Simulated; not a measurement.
# Simulated STM of CO on Rh(111), hcp site, part 2 of 3

Aim: Tersoff-Hamann images and vacuum spectra of CO on Rh(111), hcp site.

Plane-wave DFT, PBE-D3(BJ), built-in PAW (the session's first sound run).

So far: Set-up; Relaxing the slab.

**2. Relaxing the slab (continued)**

Step by step:

```csv
step,energy less that of the first step (eV),largest force component (eV/Å)
1,0.0000,3.5067
2,-0.1743,1.1978
3,-0.2335,0.5363
4,-0.2410,0.0609
5,-0.2412,0.0064
```

Forces are held to the 6 operations that the run works with; a distortion that breaks them can't arise in this run.

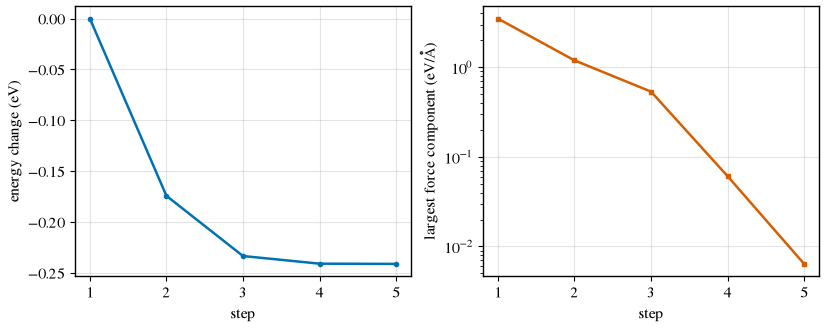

Energy and largest force along the relaxation.

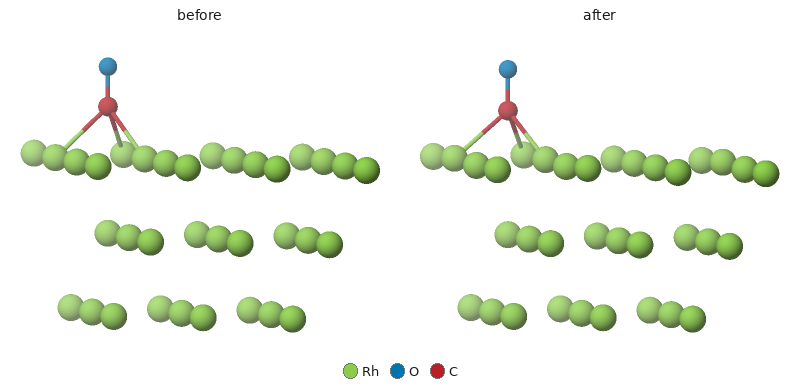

Before and after, at one scale. Bonds to atoms that aren't drawn are left out.

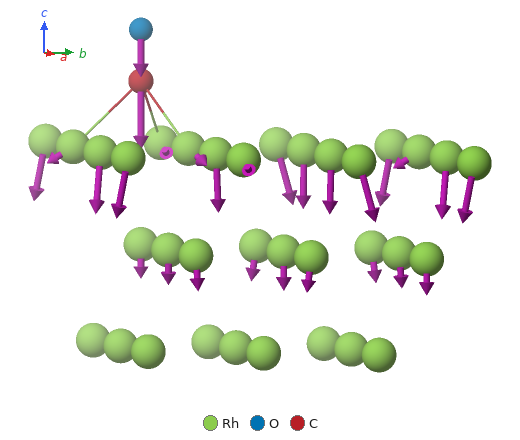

Displacements in the relaxation, exaggerated; the longest in the cell stands for 0.12 Å. Bonds to atoms that aren't drawn are left out. Some periodic images of atoms are drawn too.

The atoms that moved most (Å):

```csv
atom,dx,dy,dz,length
C29,0.000,0.000,-0.116,0.116
Rh19,-0.023,-0.013,-0.095,0.098
Rh21,0.000,0.027,-0.095,0.098
Rh25,0.023,-0.013,-0.095,0.098
Rh27,-0.003,-0.002,-0.089,0.089
Rh24,0.003,-0.002,-0.089,0.089
Rh26,0.000,0.004,-0.089,0.089
O28,0.000,0.000,-0.076,0.076
```

The relaxed structure:

```cif
data_structure
_symmetry_space_group_name_H-M 'P 1'
_symmetry_Int_Tables_number 1
_cell_length_a 8.0610
_cell_length_b 8.0610
_cell_length_c 23.9882
_cell_angle_alpha 90.000
_cell_angle_beta 90.000
_cell_angle_gamma 60.000
_cell_volume 1349.92
loop_
_atom_site_label
_atom_site_type_symbol
_atom_site_fract_x
_atom_site_fract_y
_atom_site_fract_z
_atom_site_occupancy
Rh1 Rh 0.11111 0.11111 0.35434 1
Rh2 Rh 0.11111 0.44444 0.35434 1
Rh3 Rh 0.11111 0.77778 0.35434 1
Rh4 Rh 0.44444 0.11111 0.35434 1
Rh5 Rh 0.44444 0.44444 0.35434 1
Rh6 Rh 0.44444 0.77778 0.35434 1
Rh7 Rh 0.77778 0.11111 0.35434 1
Rh8 Rh 0.77778 0.44444 0.35434 1
Rh9 Rh 0.77778 0.77778 0.35434 1
Rh10 Rh 0.22222 0.22222 0.44411 1
Rh11 Rh 0.22242 0.55472 0.44402 1
Rh12 Rh 0.22242 0.88952 0.44402 1
Rh13 Rh 0.55472 0.22242 0.44402 1
Rh14 Rh 0.55556 0.55556 0.44372 1
Rh15 Rh 0.55472 0.88952 0.44402 1
Rh16 Rh 0.88952 0.22242 0.44402 1
Rh17 Rh 0.88952 0.55472 0.44402 1
Rh18 Rh 0.88889 0.88889 0.44394 1
Rh19 Rh 0.99810 0.99810 0.53331 1
Rh20 Rh 0.99573 0.33547 0.53651 1
Rh21 Rh 0.99810 0.67048 0.53331 1
Rh22 Rh 0.33547 0.99573 0.53651 1
Rh23 Rh 0.33547 0.33547 0.53651 1
Rh24 Rh 0.33388 0.66639 0.53354 1
Rh25 Rh 0.67048 0.99810 0.53331 1
Rh26 Rh 0.66639 0.33388 0.53354 1
Rh27 Rh 0.66639 0.66639 0.53354 1
O28 O 0.22222 0.22222 0.64247 1
C29 C 0.22222 0.22222 0.59285 1
```

Numbers from this step:

- energy at zero smearing: -173693.9750 eV
- work function, upper face: 5.703 eV
- work function, lower face: 5.098 eV
- dipole along the normal: -0.1881 e·Å
- step between the vacuum levels: 0.6050 eV

The relaxation took 5 steps and lowered the energy by 0.24 eV; the largest force on the free atoms ends at 0.0064 eV/Å.

The work function of the upper face is 5.70 eV.

**3. Band densities for the images**

This step: plane-wave DFT, PBE-D3(BJ), built-in PAW; Tersoff-Hamann images.

In the Tersoff-Hamann model the current follows the density of the states between the Fermi level and the bias, at the tip's place. That density is a faint tail, so the mesh is dense, empty bands are added and converged tightly, and narrow windows give the spectrum.

input.yaml reads:

```yaml
crystal:
  lattice:
    - [8.0610173055, 0.0, 0.0]
    - [4.0305086528, 6.9810457669, 0.0]
    - [0.0, 0.0, 23.9882020458]
  atoms:
    - { symbol: Rh, position: [0.1111111122, 0.1111111122, 0.354340854] }
    - { symbol: Rh, position: [0.1111111122, 0.4444444422, 0.354340854] }
    - { symbol: Rh, position: [0.1111111089, 0.7777777789, 0.354340854] }
    - { symbol: Rh, position: [0.4444444422, 0.1111111122, 0.354340854] }
    - { symbol: Rh, position: [0.4444444422, 0.4444444422, 0.354340854] }
    - { symbol: Rh, position: [0.4444444422, 0.7777777822, 0.354340854] }
    - { symbol: Rh, position: [0.7777777789, 0.1111111089, 0.354340854] }
    - { symbol: Rh, position: [0.7777777822, 0.4444444422, 0.354340854] }
    - { symbol: Rh, position: [0.7777777789, 0.7777777789, 0.354340854] }
    - { symbol: Rh, position: [0.2222222222, 0.2222222222, 0.4441102418] }
    - { symbol: Rh, position: [0.2224245742, 0.5547222162, 0.4440236411] }
    - { symbol: Rh, position: [0.2224245742, 0.8895198762, 0.4440236411] }
    - { symbol: Rh, position: [0.5547222162, 0.2224245742, 0.4440236411] }
    - { symbol: Rh, position: [0.5555555556, 0.5555555556, 0.4437211047] }
    - { symbol: Rh, position: [0.5547222162, 0.8895198762, 0.4440236411] }
    - { symbol: Rh, position: [0.8895198762, 0.2224245742, 0.4440236411] }
    - { symbol: Rh, position: [0.8895198762, 0.5547222162, 0.4440236411] }
    - { symbol: Rh, position: [0.8888888889, 0.8888888889, 0.4439424509] }
    - { symbol: Rh, position: [-0.0019041797, -0.0019041797, 0.5333101953] }
    - { symbol: Rh, position: [-0.0042660089, 0.3354663378, 0.536510518] }
    - { symbol: Rh, position: [-0.0019041797, 0.6704750261, 0.5333101953] }
    - { symbol: Rh, position: [0.3354663378, -0.0042660089, 0.536510518] }
    - { symbol: Rh, position: [0.3354663378, 0.3354663378, 0.536510518] }
    - { symbol: Rh, position: [0.3338824702, 0.6663920982, 0.533543671] }
    - { symbol: Rh, position: [0.6704750261, -0.0019041797, 0.5333101953] }
    - { symbol: Rh, position: [0.6663920982, 0.3338824702, 0.533543671] }
    - { symbol: Rh, position: [0.6663920982, 0.6663920982, 0.533543671] }
    - { symbol: O, position: [0.2222222222, 0.2222222222, 0.6424728075] }
    - { symbol: C, position: [0.2222222222, 0.2222222222, 0.5928493199] }
kpoints:
  mp_grid: { grid: [12, 12, 1] }
hamiltonian:
  xc: pbe
  dispersion: d3bj
scf:
  occupations: { method: fermi_dirac, width: 0.05 }
  convergence: { dr2_threshold: 1.0e-09 }
  n_extra_bands: 52
efield:
  axis: 3
  dipole_correction: true
  ramp_position: 0.97
  ramp_width: 0.06
output:
  band_densities:
    - { e_range: [-0.3, 0] }
    - { e_range: [-1.0, 0] }
    - { e_range: [-2.0, 0] }
    - { e_range: [0, 0.3] }
    - { e_range: [0, 1.0] }
    - { e_range: [0, 2.0] }
    - { e_range: [-2.0, -1.8] }
    - { e_range: [-1.8, -1.6] }
    - { e_range: [-1.6, -1.4] }
    - { e_range: [-1.4, -1.2] }
    - { e_range: [-1.2, -1.0] }
    - { e_range: [-1.0, -0.8] }
    - { e_range: [-0.8, -0.6] }
    - { e_range: [-0.6, -0.4] }
    - { e_range: [-0.4, -0.2] }
    - { e_range: [-0.2, 0.0] }
    - { e_range: [0.0, 0.2] }
    - { e_range: [0.2, 0.4] }
    - { e_range: [0.4, 0.6] }
    - { e_range: [0.6, 0.8] }
    - { e_range: [0.8, 1.0] }
    - { e_range: [1.0, 1.2] }
    - { e_range: [1.2, 1.4] }
    - { e_range: [1.4, 1.6] }
    - { e_range: [1.6, 1.8] }
    - { e_range: [1.8, 2.0] }
  band_residual_tolerance: 0.0001
  dos: { projected: true, e_range: [-5, 4] }
  write_potential: true
  write_density: true
  volumetric_format: npy
```

Command:

```
dft run input.yaml --threads 4 --pin off --max-ram 12288MiB --backend cpu --events-out ev --progress --plain --runs-dir out
```

Numbers of over 12 decimals in the logs are rounded to 6 here.

Output:

```text
[...]
Crystal: 29 atoms, lattice volume = 1349.920 Å³
Basis set: ecut = 420 eV, 26523 PW (Γ)
Bands: 287, of which v1, the nominal top of the filled ones, is band 235 counted from 1 (234 counted from 0)
Symmetry: 6 space group operations
[...]
k-points: 19 of 144 (time reversal used)
[...]
SCF iter   1: F=—  HF=-173694.211199 eV  |F-HF|=—  |Δ(HF+E_count)|=         —  Δρ=5.51e-3  dr2=5.80e-1  ethr=1.77e-3  p=-0.242 e·Å  D=-3.25e-2 V/Å  ΔV_dip=0.78 eV  dr2_dipole=6.79e-3  V_vac-E_F(+/−)=5.67/4.89 eV  ⟨swp⟩=7.9  Hψ=23682  notcnv=0  defer=235
[...]
SCF iter  12: F=-173694.182323 eV  HF=-173694.182323 eV  |F-HF|=3.06e-9  |Δ(HF+E_count)|=   6.02e-9  Δρ=1.28e-7  dr2=3.26e-10  ethr=1.00e-12  p=-0.189 e·Å  D=-2.53e-2 V/Å  ΔV_dip=0.61 eV  dr2_dipole=6.33e-12  V_vac-E_F(+/−)=5.68/5.07 eV  ⟨swp⟩=22.5  Hψ=23111  notcnv=0
SCF 1 converged in 12 iterations: F = -173694.182323 eV  dr2 = 3.26e-10
[...]
NSCF: frozen V_eff on 8 k-points
efield: sawtooth ramp at fractional position 0.9700 (kept from the solve that this one continues, or follows in the run), width 0.0600; the density the first Hamiltonian is built on has a dipole p = -0.189 e·Å; the dipole correction subtracts the counter field D = -2.53e-2 V/Å, which shifts the + side's vacuum level by +0.61 eV against the − side's; the planar-averaged density in the ramp window peaks in size at 5.4e-7 e/Å³
WARN: The input density's exchange-correlation potential varies sharply where the density is thin. Do not read a vacuum level from v_tot or v_xc, or from such a field of the output density. On a cell that repeats whose density bears no net charge and no dipole along the vacuum's axis use v_es (v_loc + v_h of the components); under efield.dipole_correction with no amplitude use v_es + v_field, which holds any external [...]
SCF converged after 12 iterations
Free energy (F): -173694.182323 eV
[...]
Internal energy: -173693.800738 eV  (E = F + TS)
E sigma→0 (E₀):  -173693.991530 eV
Entropy (-TS):   -0.381585 eV (-13.158 meV/atom)
Fermi energy:    2.433565 eV
Dipole field:    D = -0.025287 V/Å  (p = -0.188647 e·Å, saw-weighted, corrected)
Work function:   Φ+ = 5.6782 eV   Φ− = 5.0717 eV
[...]
--- Band table (eV; the first three rows and the last of 19) ---
  k-point 0: bands = [... 231 lower, 2.2318, 2.2903, 2.3559, 2.3559, 2.3849, 2.3849, 2.3927, 2.4088, ... 48 higher]
  k-point 1: bands = [... 231 lower, 2.2717, 2.3011, 2.3352, 2.3489, 2.4054, 2.4232, 2.4254, 2.4374, ... 48 higher]
  k-point 2: bands = [... 231 lower, 2.2908, 2.3179, 2.3252, 2.3808, 2.4073, 2.4729, 2.4769, 2.4973, ... 48 higher]
  k-point 18: bands = [... 231 lower, 2.3463, 2.4593, 2.4739, 2.4765, 2.5889, 2.5956, 2.6482, 2.6500, ... 48 higher]
--- Band densities, each state counted as filled ---
  window                                       electrons  max residual (eV)  cut levels
  e_range: [-0.3, 0]                           12.013889             2.8e-6           0
  e_range: [-1, 0]                             37.500000             2.8e-6           0
  e_range: [-2, 0]                             83.611111             2.8e-6           0
  e_range: [0, 0.3]                            18.944444             1.7e-5           0
  e_range: [0, 1]                              42.638889             4.2e-5           0
  e_range: [0, 2]                              50.319444             4.2e-5           0
  e_range: [-2, -1.8]                           8.097222             7.7e-7           0
  e_range: [-1.8, -1.6]                         6.694444             8.5e-7           0
  e_range: [-1.6, -1.4]                         8.361111             7.7e-7           0
  e_range: [-1.4, -1.2]                        10.430556             7.6e-7           0
  e_range: [-1.2, -1]                          12.527778             8.4e-7           0
  e_range: [-1, -0.8]                           7.527778             7.6e-7           0
  e_range: [-0.8, -0.6]                         6.166667             7.7e-7           0
  e_range: [-0.6, -0.4]                         7.416667             7.9e-7           0
  e_range: [-0.4, -0.2]                         8.111111             1.4e-6           0
  e_range: [-0.2, 0]                            8.277778             2.8e-6           0
  e_range: [0, 0.2]                            11.138889             1.7e-5           0
  e_range: [0.2, 0.4]                          12.930556             2.1e-5           0
  e_range: [0.4, 0.6]                           8.333333             2.0e-5           0
  e_range: [0.6, 0.8]                           7.361111             4.0e-5           0
  e_range: [0.8, 1]                             2.875000             4.2e-5           0
  e_range: [1, 1.2]                             1.222222             1.4e-5           0
  e_range: [1.2, 1.4]                           1.569444             1.5e-5           0
  e_range: [1.4, 1.6]                           1.875000             2.5e-5           0
  e_range: [1.6, 1.8]                           1.277778             2.9e-5           0
  e_range: [1.8, 2]                             1.736111             2.0e-5           0
```

Wall time 14 min (4 threads of Arm Neoverse V1, shared host); peak memory 10 GiB; 56 min of CPU time.

This step gave:

```yaml
energy_at_zero_smearing: -173693.9915 eV
work_function_upper_face: 5.678 eV
work_function_lower_face: 5.072 eV
dipole_along_the_normal: -0.1886 e·Å
decay_constant_at_minus_0p3_v: 1.329 Å⁻¹
decay_constant_at_minus_1_v: 1.351 Å⁻¹
decay_constant_at_minus_2_v: 1.403 Å⁻¹
decay_constant_at_plus_0p3_v: 1.313 Å⁻¹
decay_constant_at_plus_1_v: 1.235 Å⁻¹
decay_constant_at_plus_2_v: 1.117 Å⁻¹
step_between_the_vacuum_levels: 0.6066 eV
```

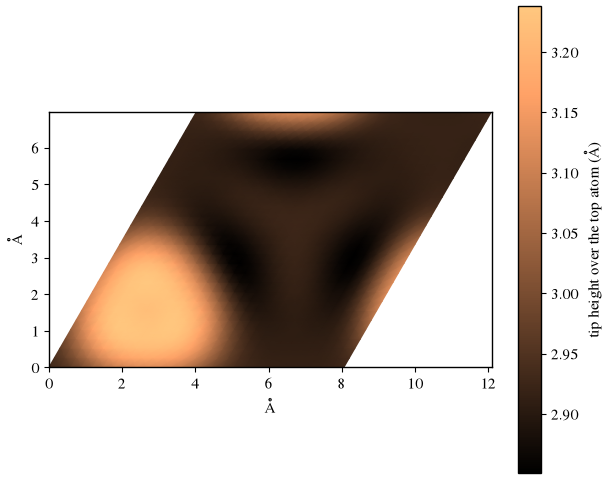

Tip height over the top atom over a1 and a2. Constant current at the density 2.445e-07 e/Å^3, sample bias +0.3 V. The cell is repeated, with its origin at the lower left corner.

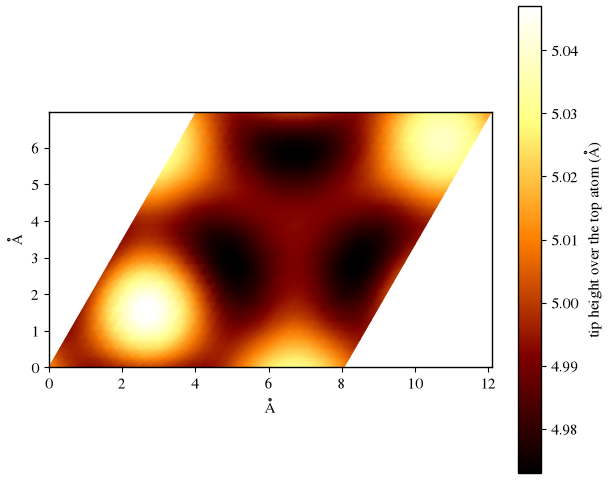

Tip height over the top atom over a1 and a2. Constant current at the density 3.348e-08 e/Å^3, sample bias +2 V. The cell is repeated, with its origin at the lower left corner.

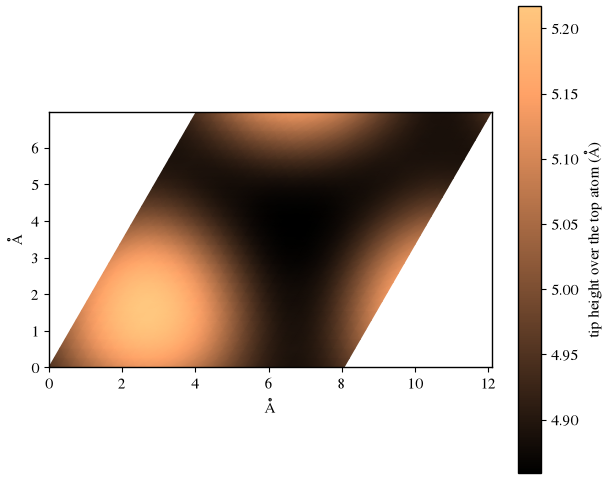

Tip height over the top atom over a1 and a2. Constant current at the density 2.917e-09 e/Å^3, sample bias -1 V. The cell is repeated, with its origin at the lower left corner.

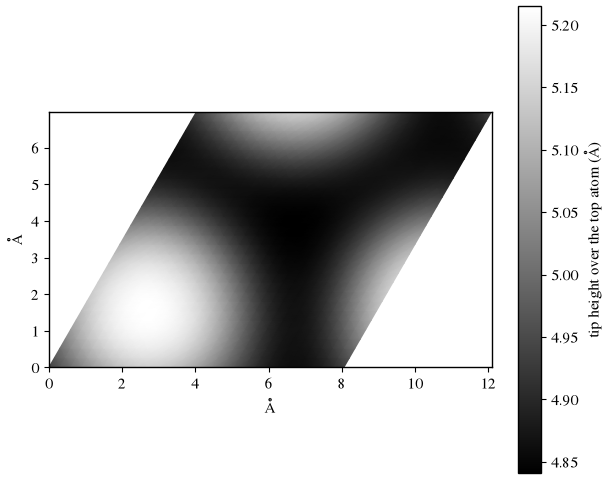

Tip height over the top atom over a1 and a2. Constant current at the density 4.044e-09 e/Å^3, sample bias -2 V. The cell is repeated, with its origin at the lower left corner.

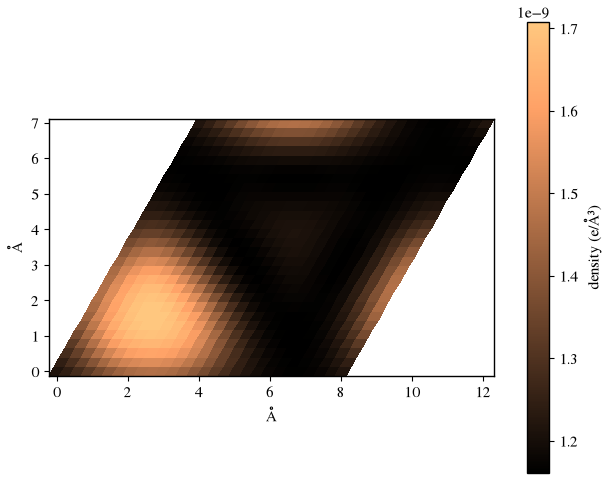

Density over a1 and a2. Constant height 5 Å over the top atom, sample bias +0.3 V. The cell is repeated, with its origin at the lower left corner.

Local density of states 4 A over the top atom against energy, zero at the Fermi level; values in e/(Å³ eV):

| energy (eV) | mean over the cell | over O (atom 28) | over C (atom 29) |
| --- | --- | --- | --- |
| -1.90 | 1.9e-8 | 4.7e-8 | 4.7e-8 |
| -1.70 | 2.3e-8 | 6.1e-8 | 6.1e-8 |
| -1.50 | 3.0e-8 | 4.7e-8 | 4.7e-8 |
| -1.30 | 1.9e-8 | 3.3e-8 | 3.3e-8 |
| -1.10 | 1.9e-8 | 4.4e-8 | 4.4e-8 |
| -0.90 | 3.5e-8 | 7.2e-8 | 7.2e-8 |
| -0.70 | 4.2e-8 | 9.1e-8 | 9.1e-8 |
| -0.50 | 3.3e-8 | 6.7e-8 | 6.7e-8 |
| -0.30 | 5.4e-8 | 1.2e-7 | 1.2e-7 |
| -0.10 | 4.8e-8 | 9.8e-8 | 9.8e-8 |
| 0.10 | 4.5e-8 | 8.0e-8 | 8.0e-8 |
| 0.30 | 7.2e-8 | 9.5e-8 | 9.5e-8 |
| 0.50 | 4.6e-8 | 6.4e-8 | 6.4e-8 |
| 0.70 | 6.8e-8 | 9.4e-8 | 9.4e-8 |
| 0.90 | 8.0e-8 | 1.5e-7 | 1.5e-7 |
| 1.10 | 1.1e-7 | 1.8e-7 | 1.8e-7 |
| 1.30 | 2.0e-7 | 3.4e-7 | 3.4e-7 |
| 1.50 | 2.3e-7 | 1.5e-7 | 1.5e-7 |
| 1.70 | 2.2e-7 | 2.5e-7 | 2.5e-7 |
| 1.90 | 4.6e-7 | 4.6e-7 | 4.6e-7 |

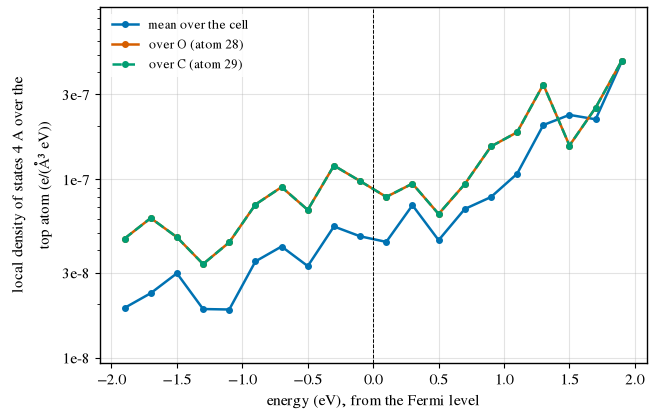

Local density of states 4 A over the top atom against energy.

States from 0 to 2 eV. Table of planar mean of the window's density by height over the top atom:

```csv
height over the top atom (Å),planar mean of the window's density (e/Å³)
1.50,1.0e-4
1.75,5.5e-5
2.00,3.0e-5
2.25,1.7e-5
2.50,9.3e-6
2.75,5.2e-6
3.00,2.9e-6
3.25,1.6e-6
3.50,9.4e-7
3.75,5.3e-7
4.00,3.1e-7
4.25,1.7e-7
4.50,1.0e-7
4.75,5.8e-8
5.00,3.3e-8
5.25,1.9e-8
5.50,1.1e-8
5.75,6.5e-9
6.00,3.7e-9
6.25,2.2e-9
6.50,1.3e-9
6.75,9.2e-10
7.00,8.2e-10
```

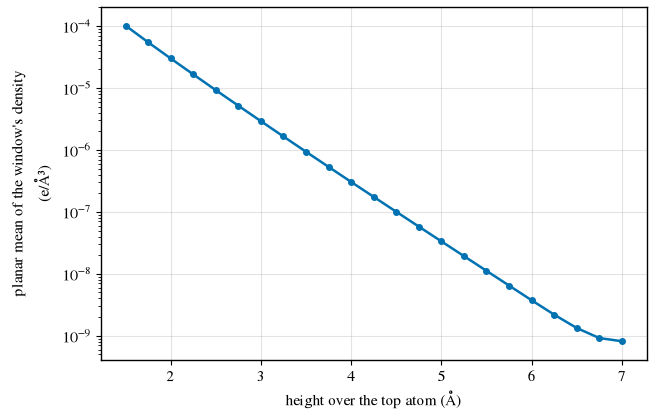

Planar mean of the window's density, plotted against height over the top atom.

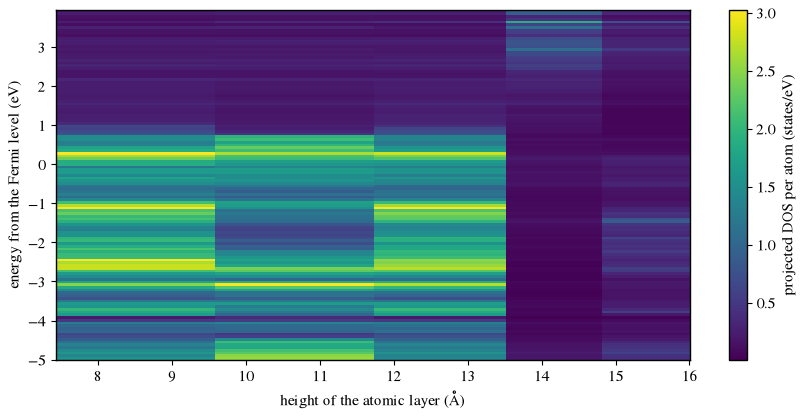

Projected DOS per atom over height of the atomic layer and energy from the Fermi level. Layers: Rh9 Rh9 Rh9 C O from below.

(Continued in part 3 of 3.)

[Logs are printed without paths, hosts, clocks, repeated set-up lines and the standing remarks that a program may print on its own settings, such as how far it seeks lower states.]

[Hosts, paths, dates, database ids (printed as entryN), source tags and the programs' standing remarks are cut or masked in the printed files.]
